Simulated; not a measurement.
# A ladder of settings on Σ13 (510)[001] symmetric tilt boundary in BaF2 (156 atoms), part 3 of 3

One fixed geometry of Σ13 (510)[001] symmetric tilt boundary in BaF2 (156 atoms) is solved on a ladder of settings. A setting counts as converged where the r.m.s. difference of forces stays under 1 % of the r.m.s. force.

Kohn-Sham DFT, PBE, PAW (set soft_2), plane waves.

The cell: 52 Ba and 104 F. The host structure and its lattice constant were typed by rule, without a check against the phase diagram. The levels lack spin–orbit coupling.

So far. Step 8 (Support functions medium): Forces differ from the reference by 0.31 meV/Å r.m.s., 0.044 % of their size, well within a tolerance of 1 %; the energy by -5.0 meV/atom. It took 15 min and 61 cycles; the reference's time can't be set against it, since the two runs asked for unlike analyses. Step 9 (Support functions low): Forces differ from the reference by 0.57 meV/Å r.m.s., 0.082 % of their size, well within a tolerance of 1 %; the energy by -5.0 meV/atom.

## 10. Cost against change

Each row is set against the plane-wave reference (Kohn-Sham DFT, PBE, PAW (set soft_2), plane waves; r.m.s. force component 0.693 eV/Å). Energies are set beside the reference only for runs with its functional, potentials and electron count. The program adds a Pulay correction for the finite basis to its stress, so pressure follows the cutoff otherwise than in a code without one. Times are for 4 threads of Intel Xeon Platinum 8488C (Sapphire Rapids), shared host. The reference's time includes the DOS, ELF and grids, which some other runs skip.

```
                     run  Δ force, r.m.s. (meV/Å)  share of r.m.s. force (%)  Δ energy (meV/atom)  Δ pressure (GPa)  cycles     time  host memory (GiB)
               reference                        -                          -                    -                 -      42  8.2 min                 12
       dispersion D3(BJ)                     4.92                      0.709                    -            -0.895      42  7.9 min                 12
           cutoff 350 eV                     1.69                      0.244                 75.3           -0.0235      47    5 min                 11
           cutoff 300 eV                     12.4                       1.78                  434            -0.304      46  4.6 min                8.5
          functional LDA                     90.8                       13.1                    -             -4.92      36  5.6 min                 12
support functions medium                    0.309                     0.0445                -4.98             0.001      61   15 min                6.9
   support functions low                    0.571                     0.0823                -4.98            7.0e-4      53   13 min                6.5
```

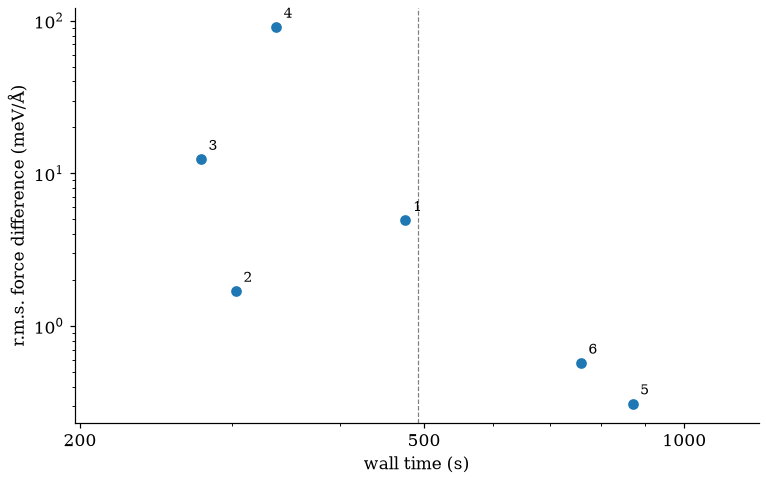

Force difference from the reference against wall time; the dashed line marks the reference's time. Points: 1 dispersion D3(BJ); 2 cutoff 350 eV; 3 cutoff 300 eV; 4 functional LDA; 5 support functions medium; 6 support functions low.

## 11. What the reference run shows

With the settings judged, the reference run is read for its physics.

Neighbours are counted within 3.18 Å (F-Ba).

Length of the force by element and coordination:

```
element  coordination  atoms  mean length of the force (eV/Å)  spread  least  most
     Ba           all     52                             1.39   0.945  0.193  3.42
     Ba             4      8                             2.42    1.02  0.897  3.42
     Ba             6      4                             3.00   0.259   2.74  3.29
     Ba             8     40                             1.03   0.588  0.193  2.23
      F           all    104                            0.717   0.480  0.110  1.86
      F             2     16                             1.09   0.429  0.642  1.69
      F             3      8                             1.67   0.144   1.52  1.86
      F             4     80                            0.547   0.336  0.110  1.29
```

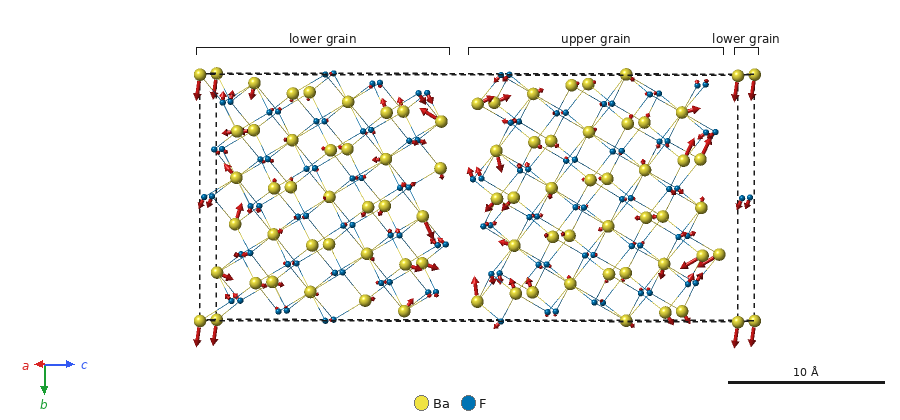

Forces as arrows; the longest in the cell is 3.42 eV/Å. Bonds to atoms that aren't drawn are left out. Some periodic images of atoms are drawn too.

Löwdin charges by element and coordination (they lack the spilled electrons, 0.080 e an atom on average):

```
element  coordination  atoms  mean charge (e)  spread   least    most
     Ba           all     52             1.78  0.0705    1.52    1.83
     Ba             4      8             1.67   0.131    1.52    1.81
     Ba             6      4             1.78  0.0489    1.73    1.83
     Ba             8     40             1.80  0.0045    1.79    1.81
      F           all    104           -0.769  0.0444  -0.788  -0.606
      F             2     16           -0.685   0.065  -0.763  -0.606
      F             3      8           -0.762  0.0019  -0.764  -0.759
      F             4     80           -0.786  0.0023  -0.788  -0.779
```

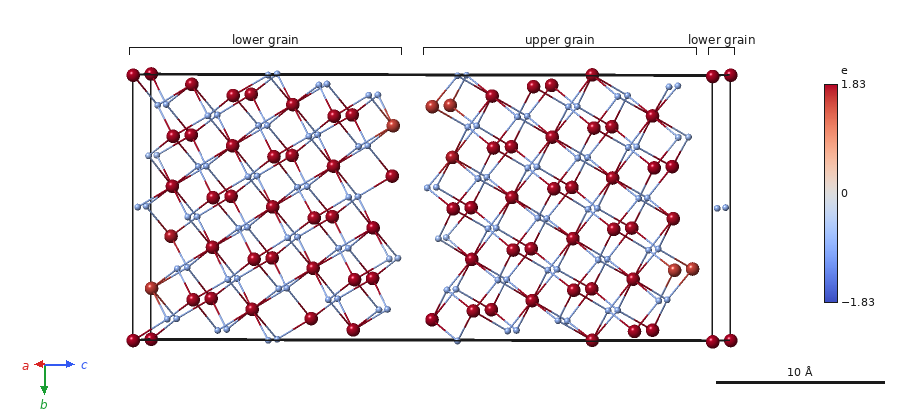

Atoms coloured by Löwdin charge. Bonds to atoms that aren't drawn are left out. Some periodic images of atoms are drawn too.

By region:

```
     region  atoms  mean length of the force (eV/Å)
lower grain     78                             0.94
upper grain     78                            0.945
```

States in the cell by windows of 1 eV, zero at the Fermi level; the larger projections on atomic orbitals stand beside the total:

```
from (eV)  to (eV)  total    F p  upper grain  lower grain  Ba p
      -10       -9   37.0    1.9         21.6         15.4  34.7
       -9       -8   11.0    0.5          2.4          8.6  10.3
       -8       -7    0.0    0.0          0.0          0.0   0.0
       -7       -6    0.1    0.1          0.1          0.0   0.0
       -6       -5   52.9   49.5         25.5         26.2   1.3
       -5       -4   84.8   80.0         47.6         35.4   1.6
       -4       -3  237.4  224.5        115.0        117.8   5.5
       -3       -2  148.3  141.3         68.4         77.6   3.7
       -2       -1   30.4   29.1         15.2         14.6   0.5
       -1        0   70.4   66.0         34.3         34.4   0.7
        0        1    8.7    2.4          2.3          2.3   0.1
        1        2   11.2    0.4          1.4          1.5   0.1
        2        3   16.3    0.4          1.0          1.0   0.0
        3        4   23.8    0.5          2.4          2.3   0.1
        4        5   57.6    1.5          5.9          5.5   0.2
```

The curve was stored every 0.100 eV, coarse against its broadening of 0.08 eV, so these counts are rough.

Between -26 and -10 eV lie 537 more states.

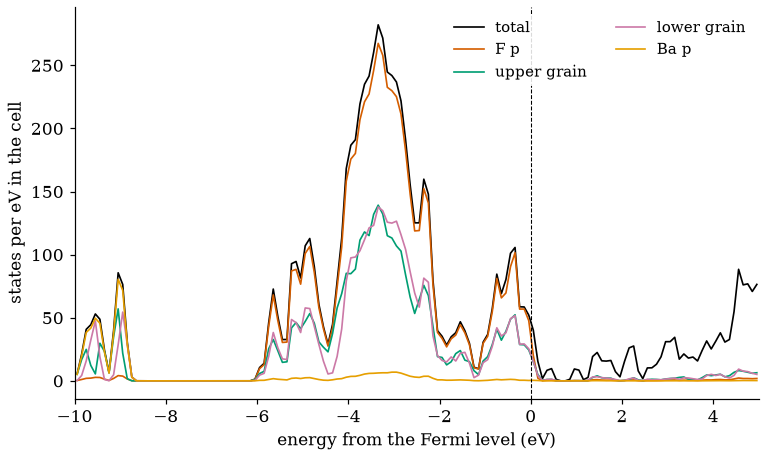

Total and projected density of states, with the broadening of the input.

The levels nearest the highest filled one (over half full), pooled over k-points and spins:

```
level less the highest filled one (eV)  occupation
                               -0.0866           2
                               -0.0815           2
                               -0.0752           2
                               -0.0733           2
                               -6.0e-4        1.41
                                     0        1.38
                                0.0176       0.619
                                0.0184       0.588
                                0.0603       0.004
                                0.0913           0
                                 0.104           0
                                 0.127           0
```

Planar average of the electrostatic potential energy along the normal, with the Fermi level as zero, after a running mean with a triangular window 4 Å wide at its base:

```
height (Å)  potential energy (eV)
       0.0                   0.40
       1.5                  -1.72
       2.8                  -2.06
       4.2                  -2.04
       5.6                  -1.99
       7.0                  -1.97
       8.3                  -2.03
       9.8                  -2.03
      11.1                  -2.08
      12.6                  -2.17
      14.0                  -1.70
      15.3                   0.51
      16.8                   1.63
      18.1                  -0.64
      19.6                  -1.91
      20.9                  -2.07
      22.3                  -2.10
      23.8                  -2.08
      25.1                  -2.10
      26.6                  -2.19
      27.9                  -2.20
      29.4                  -2.21
      30.7                  -2.13
      32.1                  -0.91
      33.4                   1.47
      34.9                   0.68
```

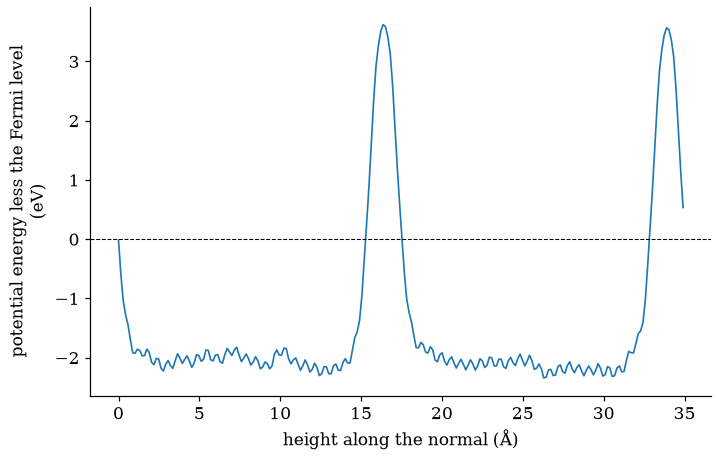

Planar average of the electrostatic potential energy; the dashed line is the Fermi level.

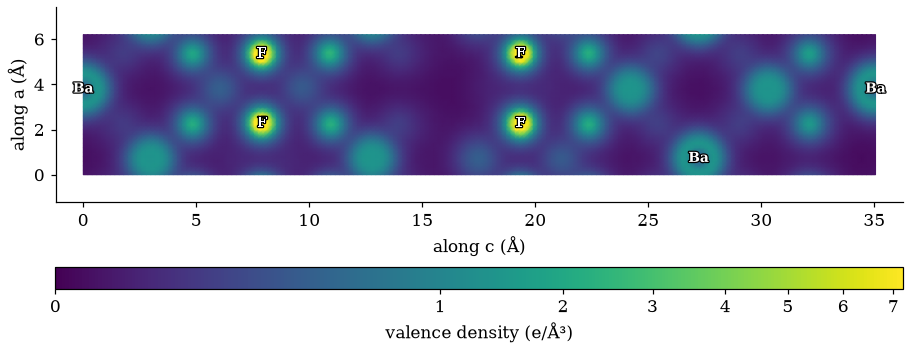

Valence density in the ca plane at fractional y = 0.001, with atoms of F and Ba within 0.2 Å of it. It is the smooth field of the valence electrons, not physical close to the nuclei. The map starts off the cell's origin, so that atoms lie inside it. The colour scale is stretched toward low values.

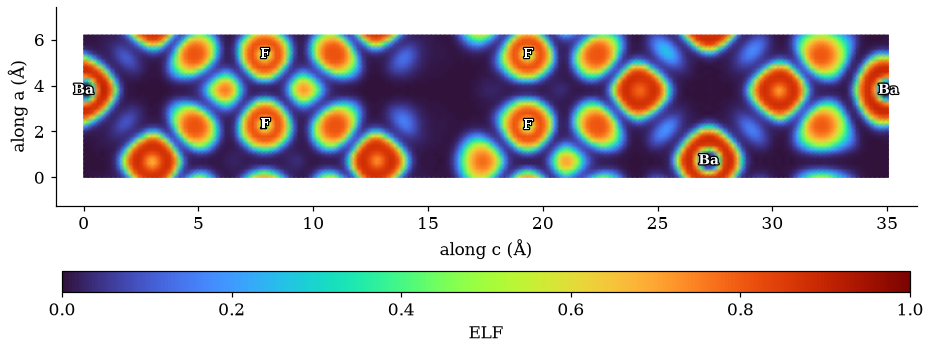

ELF in the ca plane at fractional y = 0.001, with atoms of F and Ba within 0.2 Å of it. It is the smooth field of the valence electrons, not physical close to the nuclei. The map starts off the cell's origin, so that atoms lie inside it.

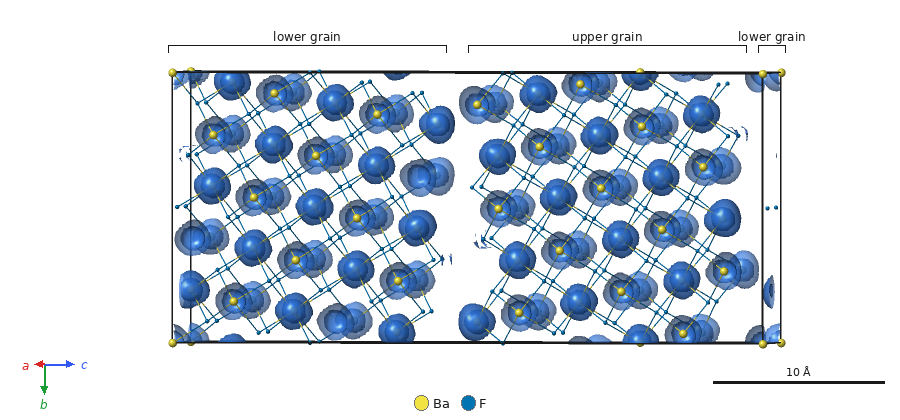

Surface of ELF = 0.83. Bonds to atoms that aren't drawn are left out.

Forces differ by site in this geometry: F atoms with 3 neighbours bear 1.7 eV/Å on average, against 0.55 eV/Å for those with 4. Mean Löwdin charges: Ba +1.78, F -0.77 e (they miss 1.00 % of the electrons, so they add up to more than the cell's charge).

## 12. Structure statistics

Bonds and neighbours are counted at the geometry of the runs.

Density 4.41 g/cm³, 22.02 Å³ an atom.

g(r), total and by pair (bins of 0.2 Å):

```
r (Å)  total   F-F  F-Ba  Ba-Ba
 2.60   4.09  0.00  9.20   0.00
 2.80   1.76  0.00  3.98   0.00
 3.00   1.64  3.69  0.00   0.00
 3.20   1.77  3.97  0.00   0.00
 3.40   0.08  0.00  0.18   0.00
 3.60   0.00  0.00  0.00   0.00
 3.80   0.00  0.00  0.00   0.00
 4.00   0.04  0.06  0.00   0.13
 4.20   0.02  0.04  0.00   0.00
 4.40   4.80  7.16  0.08  14.29
 4.60   0.10  0.00  0.22   0.00
 4.80   0.08  0.13  0.00   0.17
 5.00   0.42  0.11  0.83   0.00
 5.20   4.17  0.06  9.29   0.15
 5.40   1.41  2.99  0.14   0.14
 5.60   0.12  0.09  0.18   0.00
 5.80   0.08  0.15  0.00   0.12
 6.00   0.05  0.11  0.00   0.06
 6.20   1.28  1.81  0.18   3.57
 6.40   0.19  0.15  0.23   0.18
 6.60   0.14  0.09  0.21   0.12
 6.80   2.66  0.67  5.32   0.00
 7.00   2.21  4.76  0.22   0.00
 7.20   0.17  0.21  0.12   0.25
 7.40   0.18  0.16  0.16   0.31
 7.60   2.83  4.15  0.16   8.19
 7.80   0.21  0.27  0.14   0.30
```

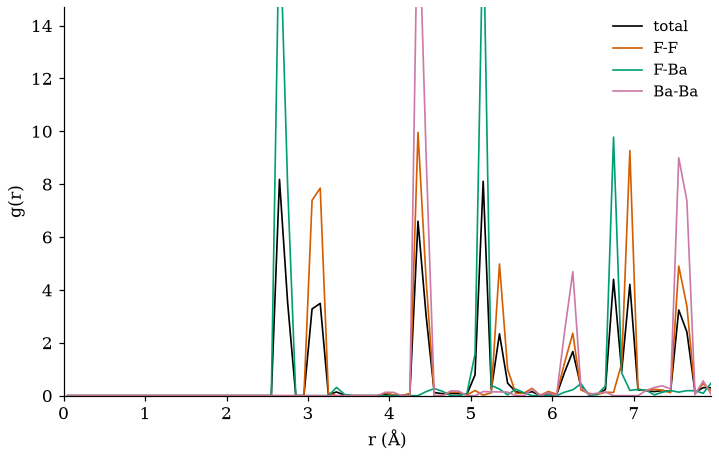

Pair distribution functions, with peaks cut at 14.

Bonds by pair of elements; cutoffs follow the first minimum of g(r), held within bounds set by covalent radii, and pairs that aren't listed don't count as bonded:

```
pair A-B  cutoff (Å)  bonds  mean length (Å)  spread (Å)  shortest (Å)  B about A  A about B
    F-Ba        3.18    376             2.69       0.027          2.62       3.62       7.23
```

How many atoms have how many bonded neighbours:

```
element  mean   2  3   4  6   8
     Ba  7.23   0  0   8  4  40
      F  3.62  16  8  80  0   0
```

Bond angles, per cent of each kind in bins of 5°:

```
angle (°)  F-Ba-F  Ba-F-Ba
    65–70    10.5      0.0
    70–75    33.5      0.0
    75–80     0.0      0.0
    80–85     0.0      0.0
    85–90     0.0      0.0
    90–95     0.0      0.0
   95–100     0.0      0.0
  100–105     0.0      0.0
  105–110    30.4     72.1
  110–115    12.0     27.9
  115–120     0.0      0.0
  120–125     0.0      0.0
  125–130     0.0      0.0
  130–135     0.0      0.0
  135–140     0.0      0.0
  140–145     0.0      0.0
  145–150     0.0      0.0
  150–155     0.0      0.0
  155–160     0.0      0.0
  160–165     0.0      0.0
  165–170     0.0      0.0
  170–175     0.0      0.0
  175–180    13.7      0.0
```

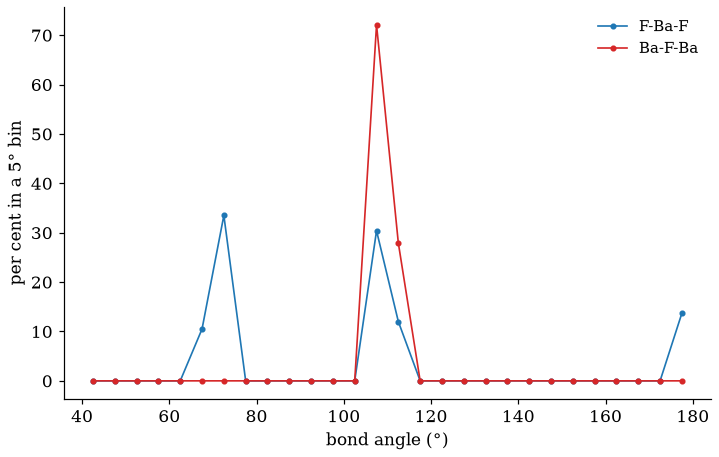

Distributions of the most common bond angles.

Bond angles (no mean is given where the spread exceeds 20°):

```
  angle  count  mean (°)  spread (°)
 F-Ba-F   1228         -           -
Ba-F-Ba    520       110         0.9
```

Bond length by coordination (bonds to H left out):

```
element  coordination  atoms  mean bond length (Å)
     Ba             4      8                  2.69
     Ba             6      4                  2.69
     Ba             8     40                  2.69
      F             2     16                  2.68
      F             3      8                  2.68
      F             4     80                  2.69
```

With the cutoffs above, 77 % of Ba atoms have 8 and 77 % of F atoms have 4 bonded neighbours.

The surroundings of Ba40, picked at random, nearest first, numbered as they follow in the input and with coordinates relative to it.

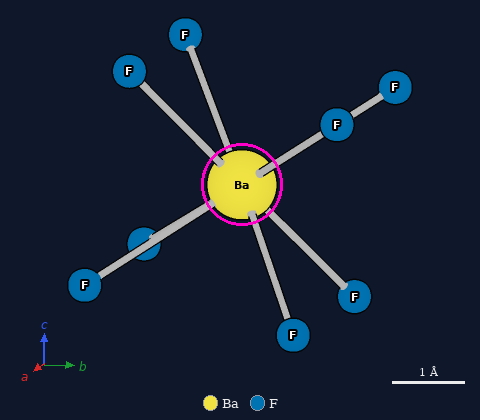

The atoms of the table, within 2.7 Å (arrows a, b, c point along x, y, z); some may hide others; the central atom is ringed.

```
atom      x      y      z  distance (Å)  bonds  Löwdin charge (e)     Fx     Fy  Fz (eV/Å)
Ba40   0.00   0.00   0.00          0.00      8               1.80   0.10  -1.50      -0.45
 F53  -1.51   1.82   1.21          2.66      4              -0.78  -0.10   0.39       1.12
 F38   1.55   1.16  -1.82          2.66      4              -0.79   0.09   0.31       0.34
 F36  -1.54   1.22  -1.80          2.67      4              -0.79  -0.10   0.19       0.28
 F41   1.54  -1.22   1.83          2.68      3              -0.76   0.65   1.47       0.82
 F39  -1.54  -1.24   1.82          2.68      3              -0.76  -0.59   1.54       0.87
 F71  -1.55  -1.84  -1.20          2.69      4              -0.79   0.27   0.43      -0.18
 F51   1.61   1.82   1.22          2.71      4              -0.78   0.02   0.34       1.08
 F69   1.57  -1.86  -1.25          2.74      4              -0.79  -0.17   0.41      -0.01
```

The column of bonds counts only the pairs F-Ba within 3.18 Å; other neighbours, such as metal atoms beside each other in a compound, aren't counted, and periodic images can show an atom twice.

## 13. Summary of results

```
free energy per atom        : -2523.8884 eV/atom
density                     : 4.407 g/cm³
pressure                    : -0.1776 GPa
r.m.s. force component      : 0.6933 eV/Å
wall time of the 8 DFT runs : 66 min
```

What this shows: No finished run tests a higher cutoff or a denser k-mesh on its own, so convergence there is open, and in a cell without a clear gap sampling can be the largest error. Of the numerical variants, support functions medium (0.044 %), support functions low (0.082 %) and cutoff 350 eV (0.24 %) stay within 1 % of the reference; cutoff 300 eV (1.8 %) lies over 1 %. Among the changes of functional, dispersion, potentials or spin set against this reference, functional LDA moves the forces most, by 91 meV/Å r.m.s. (13 %). At 156 atoms the fastest of the runs at a preset level, support functions low, takes roughly 1.5 times the time of plane waves (whose run also made extra analyses, so the like-for-like ratio is larger), in 53 SCF cycles against 42. Differences between support functions and plane waves include what basis error the plane-wave run still has.

4 levels are partly filled, by over 2 % (on the run's k-points): no clear gap opens at this level. Levels of broken or missing bonds inside a gap of the host would look the same. Forces differ by site in this geometry: F atoms with 3 neighbours bear 1.7 eV/Å on average, against 0.55 eV/Å for those with 4. With the cutoffs above, 77 % of Ba atoms have 8 and 77 % of F atoms have 4 bonded neighbours.

What to keep in mind: The geometry was built by rule, was displaced at random and isn't relaxed at this level: its force components are 0.69 eV/Å r.m.s.

[Logs are printed without paths, hosts, clocks, repeated set-up lines and the standing remarks that a program may print on its own settings, such as how far it seeks lower states.]

[Hosts, paths, dates, database ids (printed as entryN), source tags and the programs' standing remarks are cut or masked in the printed files.]
